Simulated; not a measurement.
# Dielectric response of BaS (110) films, part 4 of 5

Aim: the electronic and static ε of rocksalt BaS (110) from films of several thicknesses in a field.

Plane-wave DFT, r2SCAN, built-in PAW.

So far, equivalent conductor thickness p/(ε₀AE) (Å): step 6 (response with the atoms held, 10 atoms, units 5) 9.58; step 9 (ions relaxed) 11.9; step 14 (16 atoms, units 8) 14.9.

**15. Relaxation, 24 atoms, units 12**

This step: plane-wave DFT, r2SCAN, built-in PAW.

System of this step: BaS (110), 12 units. The cell holds 24 atoms: 12 Ba and 12 S. Its edges and angles: a = 4.518 Å, b = 6.390 Å, c = 42.851 Å, α = 90.0°, β = 90.0°, γ = 90.0°. It derives from BaS (rocksalt BaS). Vacuum lies along c.

The next thickness, treated alike, so that differences show the interior and the faces cancel.

Contents of input.yaml:

```yaml
crystal:
  lattice:
    - [4.51841233, 0.0, 0.0]
    - [0.0, 6.39, 0.0]
    - [0.0, 0.0, 42.8512678248]
  atoms:
    - { symbol: Ba, position: [0.5, 0.5, 0.2100287916] }
    - { symbol: S, position: [0.5, 0.0, 0.2100287916] }
    - { symbol: Ba, position: [0.0, 0.0, 0.2627508295] }
    - { symbol: S, position: [0.0, 0.5, 0.2627508295] }
    - { symbol: Ba, position: [0.5, 0.5, 0.3154728674] }
    - { symbol: S, position: [0.5, 0.0, 0.3154728674] }
    - { symbol: Ba, position: [0.0, 0.0, 0.3681949053] }
    - { symbol: S, position: [0.0, 0.5, 0.3681949053] }
    - { symbol: Ba, position: [0.5, 0.5, 0.4209169432] }
    - { symbol: S, position: [0.5, 0.0, 0.4209169432] }
    - { symbol: Ba, position: [0.0, 0.0, 0.4736389811] }
    - { symbol: S, position: [0.0, 0.5, 0.4736389811] }
    - { symbol: Ba, position: [0.5, 0.5, 0.5263610189] }
    - { symbol: S, position: [0.5, 0.0, 0.5263610189] }
    - { symbol: Ba, position: [0.0, 0.0, 0.5790830568] }
    - { symbol: S, position: [0.0, 0.5, 0.5790830568] }
    - { symbol: Ba, position: [0.5, 0.5, 0.6318050947] }
    - { symbol: S, position: [0.5, 0.0, 0.6318050947] }
    - { symbol: Ba, position: [0.0, 0.0, 0.6845271326] }
    - { symbol: S, position: [0.0, 0.5, 0.6845271326] }
    - { symbol: Ba, position: [0.5, 0.5, 0.7372491705] }
    - { symbol: S, position: [0.5, 0.0, 0.7372491705] }
    - { symbol: Ba, position: [0.0, 0.0, 0.7899712084] }
    - { symbol: S, position: [0.0, 0.5, 0.7899712084] }
kpoints:
  mp_grid: { grid: [6, 4, 1] }
hamiltonian:
  xc: r2scan
scf:
  occupations: { method: fixed }
  convergence: { dr2_threshold: 1.0e-09 }
efield:
  axis: 3
  dipole_correction: true
  ramp_position: 0.97
  ramp_width: 0.06
relax:
  f_tol: 0.003
  max_steps: 100
output:
  write_potential: true
  write_density: true
  volumetric_format: npy
```

On the command line:

```console
dft run input.yaml --threads 4 --pin off --max-ram 8192MiB --backend cpu --events-out ev --progress --plain --runs-dir out
```

Numbers of over 12 decimals in the logs are rounded to 6 here.

The log of the run:

```text
[...]
Crystal: 24 atoms, lattice volume = 1237.230 Å³
Basis set: ecut = 500 eV, 31367 PW (Γ), exchange–correlation on 144×192×1280 points (64 copies of the dense FFT grid, shifted against one another)
Bands: 120, of which v1, the nominal top of the filled ones, is band 96 counted from 1 (95 counted from 0)
Symmetry: 4 space group operations
[...]
- { symbol: Ba, position: [0.5, 0.5, 0.633189] }
    - { symbol: S, position: [0.5, 0.0, 0.633607] }
    - { symbol: Ba, position: [0.0, 0.0, 0.685837] }
    - { symbol: S, position: [0.0, 0.5, 0.685341] }
    - { symbol: Ba, position: [0.5, 0.5, 0.741050] }
    - { symbol: S, position: [0.5, 0.0, 0.741514] }
    - { symbol: Ba, position: [0.0, 0.0, 0.789628] }
    - { symbol: S, position: [0.0, 0.5, 0.789665] }
[key lines of the parts left out:]
SCF converged after 2 iterations
Free energy (F): -82498.884816 eV
Fermi energy:    2.418551 eV
Dipole field:    D = -0.000000 V/Å  (p = -0.000000 e·Å, saw-weighted, corrected)
Work function:   Φ+ = 3.9700 eV   Φ− = 3.9700 eV
```

Wall time 13 min (4 threads of Arm Neoverse V1, shared host); peak memory 6.1 GiB.

Relaxation path:

```
step  energy less that of the first step (eV)  largest force component (eV/Å)
   1                                   0.0000                          0.5592
   2                                  -0.1708                          0.2558
   3                                  -0.2018                          0.0368
   4                                  -0.2030                          0.0117
   5                                  -0.2031                          0.0052
   6                                  -0.2031                          0.0002
```

Forces are held to the 4 operations that the run works with; a distortion that breaks them can't arise in this run.

The atoms that moved most (Å):

```
atom     dx     dy      dz  length
  S4  0.000  0.000  -0.183   0.183
 S22  0.000  0.000   0.183   0.183
 Ba3  0.000  0.000  -0.163   0.163
Ba21  0.000  0.000   0.163   0.163
 S18  0.000  0.000   0.077   0.077
  S8  0.000  0.000  -0.077   0.077
Ba17  0.000  0.000   0.059   0.059
 Ba7  0.000  0.000  -0.059   0.059
```

Running mean over 2.259 Å of the planar mean; the ramp of the sawtooth is left out. The electron's electrostatic potential energy less the highest filled level by z:

```
z (Å)  electron's electrostatic potential energy less the highest filled level (eV)
  5.0                                                                          3.97
  7.5                                                                          2.27
 10.0                                                                         -2.97
 12.5                                                                         -1.89
 15.0                                                                         -2.35
 17.5                                                                         -2.24
 20.0                                                                         -2.28
 22.5                                                                         -2.29
 25.0                                                                         -2.29
 27.5                                                                         -2.32
 30.0                                                                         -2.03
 32.5                                                                         -2.91
 35.0                                                                         0.928
 37.5                                                                          3.96
```

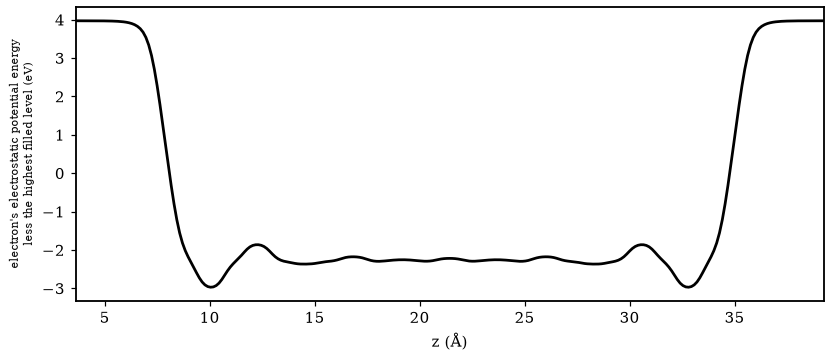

Electron's electrostatic potential energy less the highest filled level against z.

The relaxation took 6 steps and lowered the energy by 0.20 eV; the largest force on the free atoms ends at 1.6e-4 eV/Å.

The gap is 2.06 eV, with the valence edge 3.97 eV and the conduction edge 1.91 eV under the upper vacuum level.

**16. Comparing the runs**

Times are for 4 threads of Arm Neoverse V1, shared host. The series side by side:

```
no.  units  gap by band count (eV)  ionisation energy, upper face (eV)  electron affinity, upper face (eV)     time  memory (GiB)
  1      5                   2.033                               3.861                               1.829  2.7 min           2.6
  2      8                   2.150                               3.964                               1.814  5.7 min           3.9
  3     12                   2.064                               3.970                               1.906   13 min           6.1
```

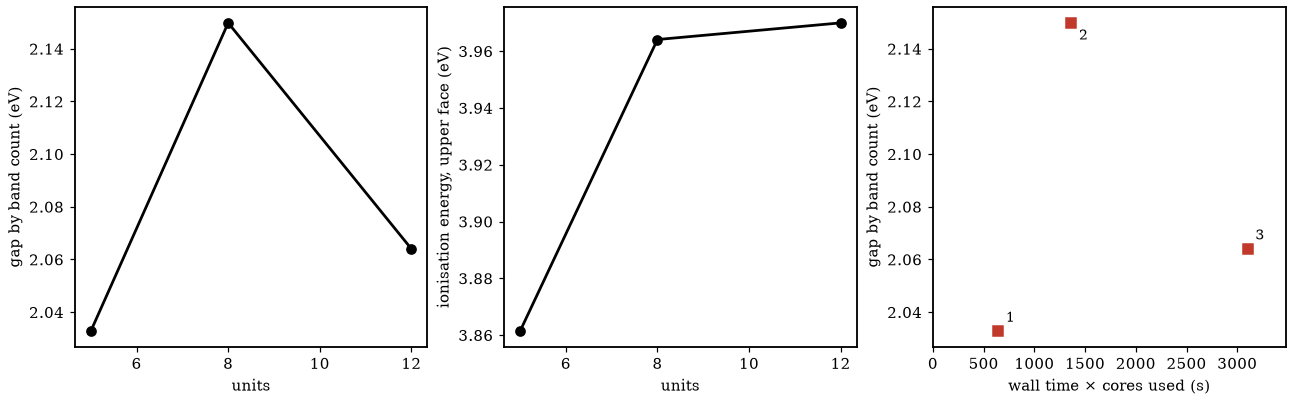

The series as plots; the last panel sets the first result against cost, with the runs numbered as in the table.

The valence density, planar mean (5) oscillates, so the rows of the table below give means over windows of 2 Å about each position, cut where the curve ends. Its maxima inside the range that stand out by 2 % of the span (Å: e/Å³): 9.2: 0.314, 11.1: 0.315, 13.5: 0.312, 16.0: 0.315, 17.8: 0.314. Its minima: 10.1: 0.179, 12.3: 0.124, 14.7: 0.124, 16.9: 0.179.

The runs together. Table of valence density, planar mean by z; means over each step:

```
z (Å)  5 (e/Å³)  8 (e/Å³)  12 (e/Å³)
    4    6.6e-6    6.9e-6     7.7e-6
    6    8.3e-4    8.8e-4    0.00100
    8     0.125     0.129      0.136
   10     0.262     0.265      0.265
   12     0.227     0.220      0.220
   14     0.239     0.248      0.246
   16     0.264     0.252      0.251
   18     0.253     0.257      0.257
   20    0.0151     0.253      0.252
   22    7.9e-5     0.226      0.240
   24    7.0e-7     0.265      0.236
   26         0     0.106      0.226
```

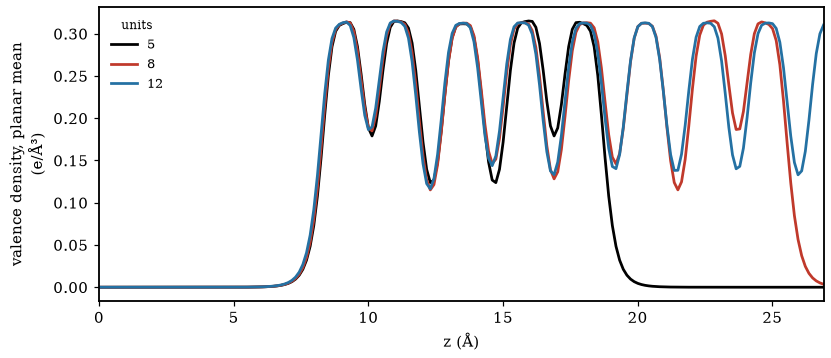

Valence density, planar mean, plotted against z.

**17. Single point on the relaxed film, 24 atoms, units 12**

The next thickness, treated alike, so that differences show the interior and the faces cancel.

Contents of input.yaml:

```yaml
crystal:
  lattice:
    - [4.51841233, 0.0, 0.0]
    - [0.0, 6.39, 0.0]
    - [0.0, 0.0, 42.8512678248]
  atoms:
    - { symbol: Ba, position: [0.5, 0.5, 0.2103723739] }
    - { symbol: S, position: [0.5, 0.0, 0.2103346733] }
    - { symbol: Ba, position: [0.0, 0.0, 0.2589504945] }
    - { symbol: S, position: [0.0, 0.5, 0.2584858756] }
    - { symbol: Ba, position: [0.5, 0.5, 0.3141626699] }
    - { symbol: S, position: [0.5, 0.0, 0.3146587713] }
    - { symbol: Ba, position: [0.0, 0.0, 0.3668113791] }
    - { symbol: S, position: [0.0, 0.5, 0.3663925166] }
    - { symbol: Ba, position: [0.5, 0.5, 0.42016007] }
    - { symbol: S, position: [0.5, 0.0, 0.4204847708] }
    - { symbol: Ba, position: [0.0, 0.0, 0.4734250585] }
    - { symbol: S, position: [0.0, 0.5, 0.4731497876] }
    - { symbol: Ba, position: [0.5, 0.5, 0.5265749413] }
    - { symbol: S, position: [0.5, 0.0, 0.5268502129] }
    - { symbol: Ba, position: [0.0, 0.0, 0.5798399298] }
    - { symbol: S, position: [0.0, 0.5, 0.5795152299] }
    - { symbol: Ba, position: [0.5, 0.5, 0.6331886209] }
    - { symbol: S, position: [0.5, 0.0, 0.6336074838] }
    - { symbol: Ba, position: [0.0, 0.0, 0.6858373299] }
    - { symbol: S, position: [0.0, 0.5, 0.6853412292] }
    - { symbol: Ba, position: [0.5, 0.5, 0.7410495052] }
    - { symbol: S, position: [0.5, 0.0, 0.7415141239] }
    - { symbol: Ba, position: [0.0, 0.0, 0.7896276257] }
    - { symbol: S, position: [0.0, 0.5, 0.7896653262] }
kpoints:
  mp_grid: { grid: [6, 4, 1] }
hamiltonian:
  xc: r2scan
scf:
  occupations: { method: fixed }
  convergence: { dr2_threshold: 1.0e-09 }
efield:
  axis: 3
  dipole_correction: true
  ramp_position: 0.97
  ramp_width: 0.06
output:
  eigenvalues: true
  dos: { projected: true, e_range: [-7, 7] }
  write_potential: true
  write_density: true
  volumetric_format: npy
checkpoint:
  write: end12.run
  compress: false
  write_wavefunctions: false
```

The log of the run:

```text
[...]
Crystal: 24 atoms, lattice volume = 1237.230 Å³
Basis set: ecut = 500 eV, 31367 PW (Γ), exchange–correlation on 144×192×1280 points (64 copies of the dense FFT grid, shifted against one another)
Bands: 120, of which v1, the nominal top of the filled ones, is band 96 counted from 1 (95 counted from 0)
Symmetry: 4 space group operations
[...]
k-point 0: bands = [... 92 lower, 2.1662, 2.1662, 2.4173, 2.4185, 4.5037, 4.7733, 5.1776, 5.2492, ... 20 higher]
  k-point 1: bands = [... 92 lower, 2.0293, 2.0306, 2.3605, 2.3613, 4.6690, 4.9024, 5.2686, 5.3903, ... 20 higher]
  k-point 2: bands = [... 92 lower, 1.9798, 1.9798, 2.3076, 2.3076, 5.0396, 5.0396, 5.4196, 5.4196, ... 20 higher]
  k-point 11: bands = [... 92 lower, 1.8524, 1.8524, 2.1085, 2.1085, 6.0132, 6.0132, 6.5532, 6.5532, ... 20 higher]
[key lines of the parts left out:]
SCF converged after 10 iterations
Free energy (F): -82498.884816 eV
Fermi energy:    2.418537 eV
Dipole field:    D = -0.000000 V/Å  (p = -0.000002 e·Å, saw-weighted, corrected)
Work function:   Φ+ = 3.9700 eV   Φ− = 3.9700 eV
```

Elapsed: 3.4 min, on 4 threads; peak memory 6.3 GiB.

Running mean over 2.259 Å of the planar mean; the ramp of the sawtooth is left out. Electron's electrostatic potential energy less the highest filled level against z:

```
z (Å)  electron's electrostatic potential energy less the highest filled level (eV)
    4                                                                          3.97
    6                                                                          3.93
    8                                                                         0.332
   10                                                                         -2.97
   12                                                                         -1.90
   14                                                                         -2.34
   16                                                                         -2.27
   18                                                                         -2.30
   20                                                                         -2.28
   22                                                                         -2.25
   24                                                                         -2.26
   26                                                                         -2.18
   28                                                                         -2.36
   30                                                                         -2.03
   32                                                                         -2.54
   34                                                                         -2.03
   36                                                                          3.65
   38                                                                          3.97
```

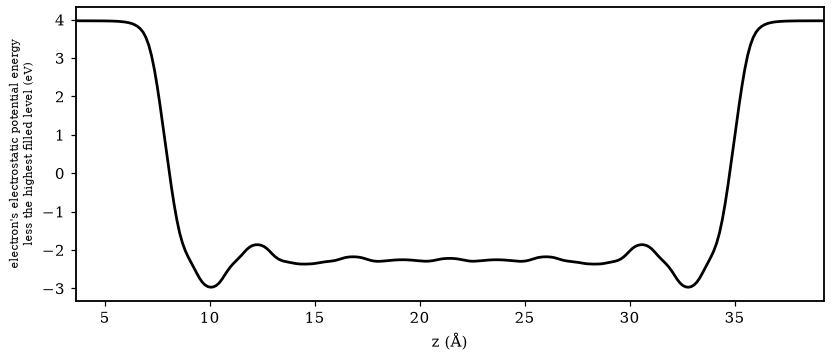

Electron's electrostatic potential energy less the highest filled level, plotted against z.

The gap is 2.06 eV, with the valence edge 3.97 eV and the conduction edge 1.91 eV under the upper vacuum level.

**18. Atoms held, 24 atoms, units 12, field 0.1 V/Å**

Edit input.yaml of step 17 so:

```diff
@@ -36,3 +36,3 @@
   occupations: { method: fixed }
-  convergence: { dr2_threshold: 1.0e-09 }
+  convergence: { dr2_threshold: 1.0e-10 }
 efield:
@@ -42,5 +42,4 @@
   ramp_width: 0.06
+  amplitude: 0.1
 output:
-  eigenvalues: true
-  dos: { projected: true, e_range: [-7, 7] }
   write_potential: true
@@ -48,5 +47 @@
   volumetric_format: npy
-checkpoint:
-  write: end12.run
-  compress: false
-  write_wavefunctions: false
```

The log of the run:

```text
[...]
Crystal: 24 atoms, lattice volume = 1237.230 Å³
Basis set: ecut = 500 eV, 31367 PW (Γ), exchange–correlation on 144×192×1280 points (64 copies of the dense FFT grid, shifted against one another)
Bands: 120, of which v1, the nominal top of the filled ones, is band 96 counted from 1 (95 counted from 0)
Symmetry: 4 space group operations
k-points: 12 of 24
[...]
k-point 0: bands = [... 92 lower, 2.1530, 2.3287, 2.4402, 2.6842, 4.4416, 4.7824, 4.8821, 5.1910, ... 20 higher]
  k-point 1: bands = [... 92 lower, 1.8930, 2.0959, 2.2840, 2.6272, 4.5956, 4.9177, 5.0244, 5.2957, ... 20 higher]
  k-point 2: bands = [... 92 lower, 1.7423, 2.0427, 2.2339, 2.5739, 4.8536, 5.1724, 5.2076, 5.4139, ... 20 higher]
  k-point 11: bands = [... 92 lower, 1.5899, 1.8278, 2.1182, 2.3883, 5.6879, 6.3342, 6.3675, 6.4058, ... 20 higher]
[key lines of the parts left out:]
SCF converged after 11 iterations
Free energy (F): -82498.902288 eV
Fermi energy:    2.684163 eV
Dipole field:    D = 0.051108 V/Å  (p = 0.349441 e·Å, saw-weighted, corrected)
```

Elapsed: 3.6 min, on 4 threads; peak memory 6.3 GiB; 14 min of CPU time.

The dipole is 0.349 e·Å, and the gap on the mesh 1.716 eV.

**19. Atoms held, 24 atoms, units 12, field -0.1 V/Å**

Edit input.yaml of step 18 so:

```diff
@@ -42,3 +42,3 @@
   ramp_width: 0.06
-  amplitude: 0.1
+  amplitude: -0.1
 output:
```

The log of the run:

```text
[...]
Crystal: 24 atoms, lattice volume = 1237.230 Å³
Basis set: ecut = 500 eV, 31367 PW (Γ), exchange–correlation on 144×192×1280 points (64 copies of the dense FFT grid, shifted against one another)
Bands: 120, of which v1, the nominal top of the filled ones, is band 96 counted from 1 (95 counted from 0)
Symmetry: 4 space group operations
k-points: 12 of 24
[...]
k-point 0: bands = [... 92 lower, 2.1530, 2.3287, 2.4402, 2.6842, 4.4416, 4.7824, 4.8821, 5.1910, ... 20 higher]
  k-point 1: bands = [... 92 lower, 1.8930, 2.0959, 2.2839, 2.6272, 4.5956, 4.9177, 5.0244, 5.2957, ... 20 higher]
  k-point 2: bands = [... 92 lower, 1.7423, 2.0427, 2.2339, 2.5739, 4.8536, 5.1724, 5.2076, 5.4139, ... 20 higher]
  k-point 11: bands = [... 92 lower, 1.5899, 1.8278, 2.1182, 2.3883, 5.6879, 6.3342, 6.3675, 6.4058, ... 20 higher]
[key lines of the parts left out:]
SCF converged after 11 iterations
Free energy (F): -82498.902288 eV
Fermi energy:    2.684163 eV
Dipole field:    D = -0.051108 V/Å  (p = -0.349441 e·Å, saw-weighted, corrected)
```

Elapsed: 3.6 min, on 4 threads; peak memory 6.3 GiB.

The dipole is -0.349 e·Å, and the gap on the mesh 1.716 eV.

**20. Response with the atoms held, 24 atoms, units 12**

This step: plane-wave DFT, r2SCAN, built-in PAW; response to a field along the normal, atoms held.

Local field over the applied field, running mean. From the potentials at -0.1 and 0.1 V/Å; running mean over 2.259 Å, taken twice. Local field over applied field against z:

```
z (Å)  local field over applied field
  5.0                           0.982
  7.5                           0.601
 10.0                           0.169
 12.5                           0.248
 15.0                           0.217
 17.5                           0.231
 20.0                           0.226
 22.5                           0.227
 25.0                           0.229
 27.5                           0.220
 30.0                           0.244
 32.5                           0.175
 35.0                           0.501
 37.5                           0.968
```

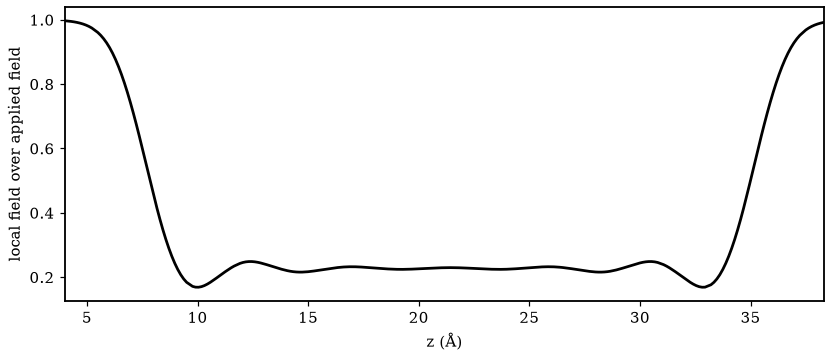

Local field over applied field against z.

The induced dipole is that of a conductor 21.90 Å thick.

**21. Field on, atoms free, 24 atoms, units 12, field 0.05 V/Å**

This step: plane-wave DFT, r2SCAN, built-in PAW.

The same pair of relaxations in the field for this thickness.

Edit input.yaml of step 19 so:

```diff
@@ -42,3 +42,6 @@
   ramp_width: 0.06
-  amplitude: -0.1
+  amplitude: 0.05
+relax:
+  f_tol: 0.0006
+  max_steps: 70
 output:
```

The log of the run:

```text
[...]
Crystal: 24 atoms, lattice volume = 1237.230 Å³
Basis set: ecut = 500 eV, 31367 PW (Γ), exchange–correlation on 144×192×1280 points (64 copies of the dense FFT grid, shifted against one another)
Bands: 120, of which v1, the nominal top of the filled ones, is band 96 counted from 1 (95 counted from 0)
Symmetry: 4 space group operations
k-points: 12 of 24
[...]
- { symbol: S, position: [0.0, 0.5, 0.579449] }
    - { symbol: Ba, position: [0.5, 0.5, 0.633223] }
    - { symbol: S, position: [0.5, 0.0, 0.633576] }
    - { symbol: Ba, position: [0.0, 0.0, 0.685927] }
    - { symbol: S, position: [0.0, 0.5, 0.685249] }
    - { symbol: Ba, position: [0.5, 0.5, 0.741048] }
    - { symbol: S, position: [0.5, 0.0, 0.741523] }
    - { symbol: Ba, position: [0.0, 0.0, 0.789739] }
    - { symbol: S, position: [0.0, 0.5, 0.789530] }
[key lines of the parts left out:]
SCF converged after 2 iterations
Free energy (F): -82498.890092 eV
Fermi energy:    2.458623 eV
Dipole field:    D = 0.030862 V/Å  (p = 0.211016 e·Å, saw-weighted, corrected)
```

Elapsed: 9.8 min, on 4 threads; peak memory 6.2 GiB; 39 min of CPU time.

The steps of the relaxation:

```
step  energy less that of the first step (eV)  largest force component (eV/Å)
   1                                   0.0000                          0.0301
   2                                   0.0002                          0.0384
   3                                  -0.0009                          0.0008
   4                                  -0.0009                          0.0004
```

Relaxation step 2 was tried and not accepted.

Forces are held to the 4 operations that the run works with; a distortion that breaks them can't arise in this run.

Final coordinates:

```xyz
24
Lattice="4.5184 0.0000 0.0000 0.0000 6.3900 0.0000 0.0000 0.0000 42.8513" Properties=species:S:1:pos:R:3
Ba    2.2592    3.1950    9.0196
S     2.2592    0.0000    9.0074
Ba    0.0000    0.0000   11.0964
S     0.0000    3.1950   11.0770
Ba    2.2592    3.1950   13.4661
S     2.2592    0.0000   13.4796
Ba    0.0000    0.0000   15.7200
S     0.0000    3.1950   15.6992
Ba    2.2592    3.1950   18.0073
S     2.2592    0.0000   18.0156
Ba    0.0000    0.0000   20.2892
S     0.0000    3.1950   20.2730
Ba    2.2592    3.1950   22.5667
S     2.2592    0.0000   22.5741
Ba    0.0000    0.0000   24.8498
S     0.0000    3.1950   24.8301
Ba    2.2592    3.1950   27.1344
S     2.2592    0.0000   27.1495
Ba    0.0000    0.0000   29.3928
S     0.0000    3.1950   29.3638
Ba    2.2592    3.1950   31.7548
S     2.2592    0.0000   31.7752
Ba    0.0000    0.0000   33.8413
S     0.0000    3.1950   33.8324
```

The relaxation took 4 steps and lowered the energy by 9.1e-4 eV; the largest force on the free atoms ends at 4.4e-4 eV/Å.

The dipole is 0.211 e·Å, and the gap on the mesh 2.020 eV.

(Continued in part 5 of 5.)

[Logs are printed without paths, hosts, clocks, repeated set-up lines and the standing remarks that a program may print on its own settings, such as how far it seeks lower states.]

[Hosts, paths, dates, database ids (printed as entryN), source tags and the programs' standing remarks are cut or masked in the printed files.]

[Maps of the electrostatic potential energy from the program leave out the sawtooth potential of an applied field or a dipole correction, so their vacuum need not be flat; planar profiles and work functions include it.]
